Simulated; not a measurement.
# Molecular dynamics of CH5B (part 2 of 2)

Continued. System: CH5B. Method: RKS PBE0/def2-SVPD. It belongs to a series of runs on one base structure; here: dynamics from the start.

Geometry of the input (Å):
```
B  -0.0001  -0.0159  0.0229
C  -0.0115  -0.0715  1.5739
H  -0.9649  -0.3745  2.0287
H  0.8259  -0.6160  2.0322
H  0.1321  0.9937  1.8582
H  1.0368  -0.0929  -0.5943
H  -1.0183  0.1770  -0.6001
```

Log, continued:
```
md step   117: t =    29.25 fs  T =   389.0 K  F+E_penalty+E_count = -1790.19032692 eV  E_kin = 0.251383 eV  conserved = -1790.13305981 eV  (28 SCF iters)
md step   118: t =    29.50 fs  T =   389.9 K  F+E_penalty+E_count = -1790.18853923 eV  E_kin = 0.251998 eV  conserved = -1790.13307403 eV  (28 SCF iters)
md step   119: t =    29.75 fs  T =   391.8 K  F+E_penalty+E_count = -1790.18736044 eV  E_kin = 0.253189 eV  conserved = -1790.13308747 eV  (27 SCF iters)
md step   120: t =    30.00 fs  T =   394.1 K  F+E_penalty+E_count = -1790.18655374 eV  E_kin = 0.254725 eV  conserved = -1790.13309688 eV  (24 SCF iters)
md step   121: t =    30.25 fs  T =   396.8 K  F+E_penalty+E_count = -1790.18593513 eV  E_kin = 0.256427 eV  conserved = -1790.13310004 eV  (28 SCF iters)
md step   122: t =    30.50 fs  T =   399.5 K  F+E_penalty+E_count = -1790.18540741 eV  E_kin = 0.258199 eV  conserved = -1790.13309620 eV  (28 SCF iters)
md step   123: t =    30.75 fs  T =   402.4 K  F+E_penalty+E_count = -1790.18497232 eV  E_kin = 0.260042 eV  conserved = -1790.13308630 eV  (27 SCF iters)
md step   124: t =    31.00 fs  T =   405.4 K  F+E_penalty+E_count = -1790.18471729 eV  E_kin = 0.262040 eV  conserved = -1790.13307278 eV  (27 SCF iters)
md step   125: t =    31.25 fs  T =   409.0 K  F+E_penalty+E_count = -1790.18477979 eV  E_kin = 0.264330 eV  conserved = -1790.13305909 eV  (27 SCF iters)
md step   126: t =    31.50 fs  T =   413.2 K  F+E_penalty+E_count = -1790.18529656 eV  E_kin = 0.267047 eV  conserved = -1790.13304884 eV  (27 SCF iters)
md step   127: t =    31.75 fs  T =   418.2 K  F+E_penalty+E_count = -1790.18634958 eV  E_kin = 0.270273 eV  conserved = -1790.13304507 eV  (27 SCF iters)
md step   128: t =    32.00 fs  T =   423.9 K  F+E_penalty+E_count = -1790.18792116 eV  E_kin = 0.273991 eV  conserved = -1790.13304943 eV  (28 SCF iters)
md step   129: t =    32.25 fs  T =   430.2 K  F+E_penalty+E_count = -1790.18986886 eV  E_kin = 0.278061 eV  conserved = -1790.13306191 eV  (28 SCF iters)
md step   130: t =    32.50 fs  T =   436.7 K  F+E_penalty+E_count = -1790.19192624 eV  E_kin = 0.282219 eV  conserved = -1790.13308058 eV  (27 SCF iters)
md step   131: t =    32.75 fs  T =   442.7 K  F+E_penalty+E_count = -1790.19373039 eV  E_kin = 0.286103 eV  conserved = -1790.13310261 eV  (27 SCF iters)
md step   132: t =    33.00 fs  T =   447.6 K  F+E_penalty+E_count = -1790.19486895 eV  E_kin = 0.289300 eV  conserved = -1790.13312404 eV  (27 SCF iters)
md step   133: t =    33.25 fs  T =   450.9 K  F+E_penalty+E_count = -1790.19493967 eV  E_kin = 0.291403 eV  conserved = -1790.13314107 eV  (27 SCF iters)
md step   134: t =    33.50 fs  T =   451.9 K  F+E_penalty+E_count = -1790.19361002 eV  E_kin = 0.292076 eV  conserved = -1790.13315048 eV  (27 SCF iters)
md step   135: t =    33.75 fs  T =   450.4 K  F+E_penalty+E_count = -1790.19066784 eV  E_kin = 0.291097 eV  conserved = -1790.13315016 eV  (27 SCF iters)
md step   136: t =    34.00 fs  T =   446.2 K  F+E_penalty+E_count = -1790.18605600 eV  E_kin = 0.288403 eV  conserved = -1790.13313921 eV  (27 SCF iters)
md step   137: t =    34.25 fs  T =   439.6 K  F+E_penalty+E_count = -1790.17988788 eV  E_kin = 0.284097 eV  conserved = -1790.13311800 eV  (27 SCF iters)
md step   138: t =    34.50 fs  T =   430.8 K  F+E_penalty+E_count = -1790.17244333 eV  E_kin = 0.278452 eV  conserved = -1790.13308796 eV  (25 SCF iters)
md step   139: t =    34.75 fs  T =   420.7 K  F+E_penalty+E_count = -1790.16414770 eV  E_kin = 0.271889 eV  conserved = -1790.13305132 eV  (27 SCF iters)
md step   140: t =    35.00 fs  T =   409.9 K  F+E_penalty+E_count = -1790.15553763 eV  E_kin = 0.264941 eV  conserved = -1790.13301084 eV  (27 SCF iters)
md step   141: t =    35.25 fs  T =   399.5 K  F+E_penalty+E_count = -1790.14721811 eV  E_kin = 0.258215 eV  conserved = -1790.13296952 eV  (27 SCF iters)
md step   142: t =    35.50 fs  T =   390.4 K  F+E_penalty+E_count = -1790.13981493 eV  E_kin = 0.252341 eV  conserved = -1790.13293037 eV  (27 SCF iters)
md step   143: t =    35.75 fs  T =   383.6 K  F+E_penalty+E_count = -1790.13392648 eV  E_kin = 0.247924 eV  conserved = -1790.13289624 eV  (28 SCF iters)
md step   144: t =    36.00 fs  T =   379.9 K  F+E_penalty+E_count = -1790.13007776 eV  E_kin = 0.245500 eV  conserved = -1790.13286959 eV  (27 SCF iters)
md step   145: t =    36.25 fs  T =   379.8 K  F+E_penalty+E_count = -1790.12867973 eV  E_kin = 0.245491 eV  conserved = -1790.13285261 eV  (28 SCF iters)
md step   146: t =    36.50 fs  T =   384.0 K  F+E_penalty+E_count = -1790.12999471 eV  E_kin = 0.248173 eV  conserved = -1790.13284679 eV  (28 SCF iters)
md step   147: t =    36.75 fs  T =   392.5 K  F+E_penalty+E_count = -1790.13411101 eV  E_kin = 0.253650 eV  conserved = -1790.13285308 eV  (27 SCF iters)
md step   148: t =    37.00 fs  T =   405.1 K  F+E_penalty+E_count = -1790.14092687 eV  E_kin = 0.261832 eV  conserved = -1790.13287177 eV  (27 SCF iters)
md step   149: t =    37.25 fs  T =   421.5 K  F+E_penalty+E_count = -1790.15014522 eV  E_kin = 0.272434 eV  conserved = -1790.13290242 eV  (27 SCF iters)
these checks for a lower state are left out or cut short: starts, cluster_reference, orbital_swaps, neighbouring_geometries, increment
648 factors; their error is unknown
mean field evaluation 1184: about -1790.1613 eV, gradient 9.9e-6 eV
mean field -1790.16128017 eV, -65.7872136313 hartree, gradient 9.9e-6 eV, S^2 0.000000; 0 other end points of the search recorded, 0 dependent functions left out
the calculation of the forces begins
reference -1790.16130711 eV, -65.7872146215 hartree; 8, 8 occupied and 72, 72 virtual orbitals, 648 factors
648 factors; their error is unknown
mean field -1790.16128017 eV, -65.7872136313 hartree, gradient 1.0e-5 eV, S^2 0.000000; 1 other end points of the search recorded, 0 dependent functions left out
the calculation of the forces begins
reference -1790.16130711 eV, -65.7872146215 hartree; 8, 8 occupied and 72, 72 virtual orbitals, 648 factors
md step   150: t =    37.50 fs  T =   440.9 K  F+E_penalty+E_count = -1790.16128017 eV  E_kin = 0.284979 eV  conserved = -1790.13294391 eV  (25 SCF iters)
```

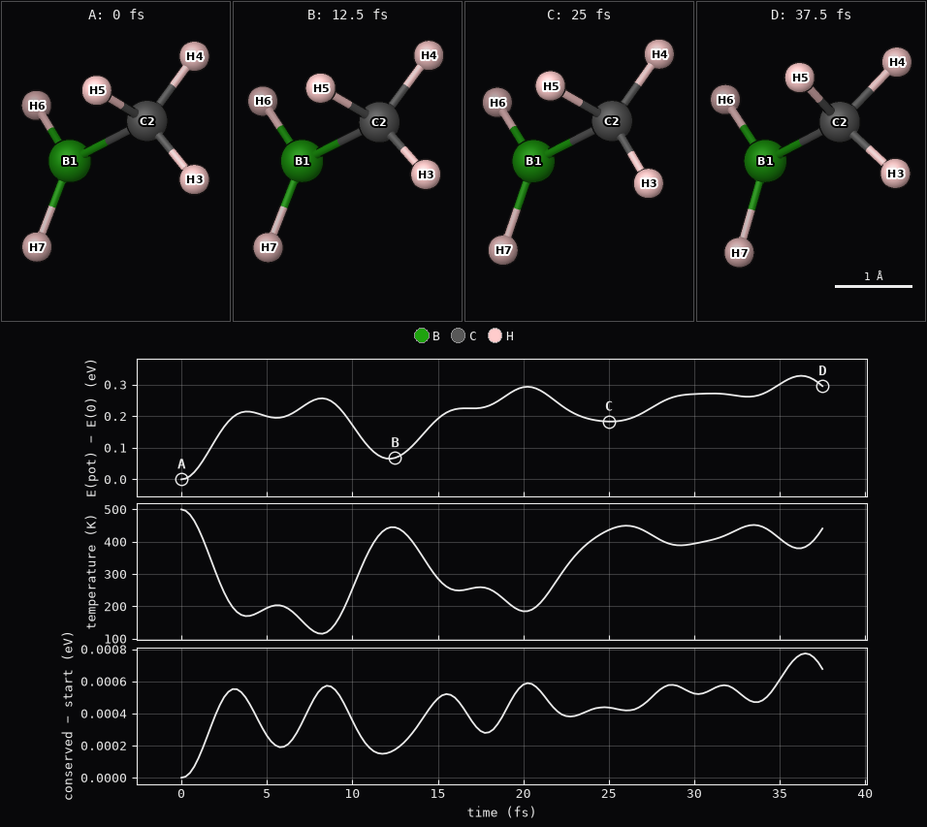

**Figure 1.** Frames of the molecular dynamics (ball-and-stick, seen at a tilt) above the curves, on which the letters mark them. The trajectory kept here has 151 frames over 37.5 fs. The temperature starts at 500 K, ranges from 116 to 500 K and averages 375 K over the second half. The potential energy ends 0.295 eV above its first value. The conserved quantity stays within 0.00077 eV. After an unweighted best fit of the last frame on the first, the root-mean-square displacement is 0.11 Å.

```
Total energy: -1790.16130711 eV, -65.7872146215 hartree
Atom 0 at     0.007713    -0.034544     0.009027 Å, force    -0.574643     0.813123    -0.319889 eV/Å
Atom 1 at    -0.023372    -0.047461     1.554745 Å, force     0.661949    -0.279662     3.077429 eV/Å
Atom 2 at    -0.922561    -0.391644     2.151228 Å, force     0.212856     0.564837    -1.087755 eV/Å
Atom 3 at     0.754896    -0.713420     2.052058 Å, force    -0.198058     0.654076    -0.797953 eV/Å
Atom 4 at     0.242083     0.981883     2.036840 Å, force    -0.344472    -1.269262    -1.067130 eV/Å
Atom 5 at     1.096285     0.026843    -0.582188 Å, force    -0.747040    -0.193733     0.183970 eV/Å
Atom 6 at    -1.101681     0.097570    -0.557009 Å, force     0.989408    -0.289380     0.011327 eV/Å
Dipole moment:     0.026164    -0.016189     0.166884 e Å
```

Trajectory as extended XYZ (Å, eV, eV/Å), 14 of the 151 frames kept, from step=0 to step=150:
```
7
Properties=species:S:1:pos:R:3:forces:R:3 step=0 time_fs=0.0 energy=-1790.45677 temperature=500.0
B    -0.0001   -0.0159    0.0229   -0.0018  -0.0005  -0.0010
C    -0.0115   -0.0715    1.5739    0.0026   0.0041   0.0046
H    -0.9649   -0.3745    2.0287    0.0016   0.0008  -0.0018
H     0.8259   -0.6160    2.0322   -0.0020   0.0022  -0.0011
H     0.1321    0.9937    1.8582   -0.0010  -0.0067  -0.0009
H     1.0368   -0.0929   -0.5943   -0.0003  -0.0001   0.0003
H    -1.0183    0.1770   -0.6001    0.0008   0.0003  -0.0001
7
Properties=species:S:1:pos:R:3:forces:R:3 step=12 time_fs=3.0 energy=-1790.26013 temperature=197.5
B    -0.0016   -0.0253    0.0106    1.0743   0.2653   1.6611
C    -0.0219   -0.0831    1.5682    1.3983   1.2692   0.7709
H    -0.9831   -0.3017    2.0481    0.1136  -0.3852   0.1237
H     0.8947   -0.5442    2.0447   -1.0785  -0.1358  -0.3004
H     0.1787    1.0087    1.9126   -0.3628  -1.0088  -0.8046
H     1.0454   -0.0381   -0.5536    0.2998  -0.1539  -0.3641
H    -0.9841    0.2014   -0.5282   -1.4447   0.1492  -1.0866
7
Properties=species:S:1:pos:R:3:forces:R:3 step=23 time_fs=5.8 energy=-1790.26142 temperature=203.3
B     0.0029   -0.0318    0.0093   -0.1226   0.8237   1.0025
C    -0.0239   -0.0866    1.5673    0.4946   0.8269   0.3545
H    -0.9904   -0.2618    2.0733    0.3846  -0.5082  -0.0442
H     0.8881   -0.4914    2.0380   -0.4566  -0.8181   0.0962
H     0.1973    0.9597    1.9083   -0.2834   0.1602  -0.6826
H     1.0717    0.0014   -0.5406   -0.0338  -0.2264  -0.3006
H    -1.0396    0.2309   -0.5308    0.0172  -0.2581  -0.4257
7
Properties=species:S:1:pos:R:3:forces:R:3 step=35 time_fs=8.8 energy=-1790.20843 temperature=130.0
B     0.0071   -0.0329    0.0154   -0.9808   1.0583  -0.0710
C    -0.0231   -0.0855    1.5682   -0.4685  -0.3502  -0.4017
H    -0.9703   -0.2587    2.0982    0.1199  -0.4475  -0.1152
H     0.8483   -0.5001    2.0400    0.4730  -1.1068   0.4465
H     0.1973    0.9270    1.8510    0.0550   1.6524  -0.1464
H     1.0959    0.0266   -0.5493   -0.5334  -0.2543  -0.0232
H    -1.0995    0.2425   -0.5681    1.3348  -0.5520   0.3110
7
Properties=species:S:1:pos:R:3:forces:R:3 step=46 time_fs=11.5 energy=-1790.37988 temperature=416.6
B     0.0048   -0.0267    0.0213   -0.6251   0.6589  -0.2481
C    -0.0238   -0.0854    1.5676    0.9589   0.2538   0.4114
H    -0.9427   -0.2893    2.1138   -0.3665  -0.1758  -0.0737
H     0.8335   -0.5842    2.0686   -0.2938   0.0008  -0.2504
H     0.1971    0.9974    1.7800   -0.1158  -0.1868  -0.1688
H     1.0824    0.0313   -0.5610   -0.4266  -0.2068   0.0776
H    -1.0656    0.2142   -0.5852    0.8690  -0.3442   0.2521
7
Properties=species:S:1:pos:R:3:forces:R:3 step=58 time_fs=14.5 energy=-1790.29182 temperature=322.4
B    -0.0019   -0.0148    0.0270    0.7057  -0.1997   0.6976
C    -0.0187   -0.0839    1.5695    0.8336   0.3417   0.7239
H    -0.9369   -0.3367    2.1225   -0.1746   0.3220  -0.3500
H     0.7968   -0.6800    2.0820   -0.3662   0.9206  -0.6001
H     0.1880    1.0648    1.6885   -0.1543  -1.4750   0.2165
H     1.0362    0.0200   -0.5696    0.2944  -0.0846  -0.0511
H    -0.9677    0.1560   -0.5909   -1.1386   0.1751  -0.6368
7
Properties=species:S:1:pos:R:3:forces:R:3 step=69 time_fs=17.2 energy=-1790.23176 temperature=258.6
B    -0.0045   -0.0043    0.0365    0.4991  -0.7302   0.3631
C    -0.0091   -0.0806    1.5754   -0.9654  -0.3957  -0.2092
H    -0.9456   -0.3599    2.1054    0.0479   0.6022  -0.4692
H     0.7401   -0.7107    2.0546    0.8080   0.5080   0.0088
H     0.1694    1.0312    1.6170    0.1780  -0.3168   0.7853
H     1.0106    0.0022   -0.5808    0.6443   0.0465  -0.0471
H    -0.9443    0.1093   -0.6366   -1.2119   0.2859  -0.4317
7
Properties=species:S:1:pos:R:3:forces:R:3 step=81 time_fs=20.2 energy=-1790.16346 temperature=185.3
B    -0.0043    0.0021    0.0490   -0.5696  -0.9300  -1.6513
C    -0.0045   -0.0800    1.5806   -1.5043  -1.3923  -1.0876
H    -0.9562   -0.3393    2.0503   -0.2851   0.3497   0.0102
H     0.7403   -0.7055    2.0236    1.1996   0.0397   0.4255
H     0.1642    0.9773    1.5992    0.5245   1.5811   1.0186
H     1.0282   -0.0145   -0.5945    0.0796   0.1539   0.3137
H    -1.0041    0.0781   -0.7152    0.5552   0.1978   0.9710
7
Properties=species:S:1:pos:R:3:forces:R:3 step=92 time_fs=23.0 energy=-1790.24848 temperature=355.0
B    -0.0073    0.0020    0.0506   -0.3250  -0.7462  -2.0615
C    -0.0084   -0.0869    1.5795    0.3765   0.1126  -0.5761
H    -0.9864   -0.2917    1.9956   -0.3069  -0.0701   0.5025
H     0.8212   -0.6891    2.0198   -0.4363   0.6195  -0.0867
H     0.1944    1.0174    1.6574    0.1069  -0.2487   0.5836
H     1.0545   -0.0197   -0.5859   -0.3811   0.1648   0.4347
H    -1.0321    0.0634   -0.7269    0.9660   0.1681   1.2035
7
Properties=species:S:1:pos:R:3:forces:R:3 step=104 time_fs=26.0 energy=-1790.26792 temperature=449.7
B    -0.0129   -0.0041    0.0375    0.8061  -0.4066  -0.3470
C    -0.0114   -0.0941    1.5742    0.4527   1.8181   0.1550
H    -1.0381   -0.2405    1.9699    0.7274  -0.3222   0.4510
H     0.8846   -0.6244    2.0116   -1.1687   0.2319  -0.0980
H     0.2380    1.0465    1.7722   -0.3990  -1.5832  -0.2190
H     1.0578   -0.0123   -0.5427   -0.1332   0.0921   0.0180
H    -0.9943    0.0607   -0.6479   -0.2854   0.1700   0.0401
7
Properties=species:S:1:pos:R:3:forces:R:3 step=115 time_fs=28.8 energy=-1790.19665 temperature=391.1
B    -0.0128   -0.0131    0.0220    1.6000  -0.1422   1.5852
C    -0.0121   -0.0902    1.5693   -0.8451   1.7622  -0.2583
H    -1.0406   -0.2148    1.9803    0.8634  -0.5437   0.3606
H     0.8682   -0.5466    1.9995   -0.0173  -1.0263   0.5071
H     0.2539    0.9687    1.8728   -0.3389  -0.2327  -0.4835
H     1.0518    0.0023   -0.4986    0.4169   0.0071  -0.5463
H    -0.9789    0.0715   -0.5654   -1.6790   0.1756  -1.1648
7
Properties=species:S:1:pos:R:3:forces:R:3 step=127 time_fs=31.8 energy=-1790.18635 temperature=418.2
B    -0.0025   -0.0244    0.0144   -0.3896   0.4467   0.7805
C    -0.0178   -0.0750    1.5616   -0.1986  -0.4027  -0.5606
H    -0.9822   -0.2313    2.0243   -0.3464  -0.6921   0.4070
H     0.8425   -0.5383    2.0232    0.1908  -1.2605   0.2736
H     0.2487    0.8747    1.9553    0.1984   2.1372  -0.0210
H     1.0747    0.0196   -0.4910    0.1777  -0.0868  -0.6097
H    -1.0723    0.0958   -0.5504    0.3677  -0.1417  -0.2698
7
Properties=species:S:1:pos:R:3:forces:R:3 step=138 time_fs=34.5 energy=-1790.17244 temperature=430.8
B     0.0060   -0.0322    0.0129   -1.1115   0.8565  -0.3730
C    -0.0242   -0.0611    1.5523    1.3728  -0.2715   1.9245
H    -0.9418   -0.2971    2.0936   -0.3872  -0.2999  -0.1970
H     0.8263   -0.6188    2.0633   -0.7658  -0.0082  -0.7505
H     0.2510    0.9141    2.0220   -0.1503   0.2556  -0.7560
H     1.1078    0.0297   -0.5277   -0.6345  -0.1743  -0.1505
H    -1.1460    0.1099   -0.5628    1.6765  -0.3581   0.3025
7
Properties=species:S:1:pos:R:3:forces:R:3 step=150 time_fs=37.5 energy=-1790.16128 temperature=440.9
B     0.0077   -0.0345    0.0090   -0.5746   0.8131  -0.3199
C    -0.0234   -0.0475    1.5547    0.6619  -0.2797   3.0774
H    -0.9226   -0.3916    2.1512    0.2129   0.5648  -1.0878
H     0.7549   -0.7134    2.0521   -0.1981   0.6541  -0.7980
H     0.2421    0.9819    2.0368   -0.3445  -1.2693  -1.0671
H     1.0963    0.0268   -0.5822   -0.7470  -0.1937   0.1840
H    -1.1017    0.0976   -0.5570    0.9894  -0.2894   0.0113
```

Summary:

| quantity | value |
| --- | --- |
| outcome | finished |
| mean temperature over the second half | 375 K |
| trajectory | 150 steps, 37.5 fs |
| ensemble | nvt_nose_hoover |
| temperature in the input | 500.0 K |
| time step | 0.25 fs |
| potential energy (last step) | −1790.1613 eV |
| mean-field energy (last step) | −1790.1613 eV |
| largest force (length of the vector) (last step) | 3.160 eV/Å |
| hardware | 1 thread of Arm Neoverse V1, 24 GiB of memory available, shared host |
| wall time | 3.4 min |
| peak memory | 0.13 GiB |

Notes:

So short a trajectory is not equilibrated.
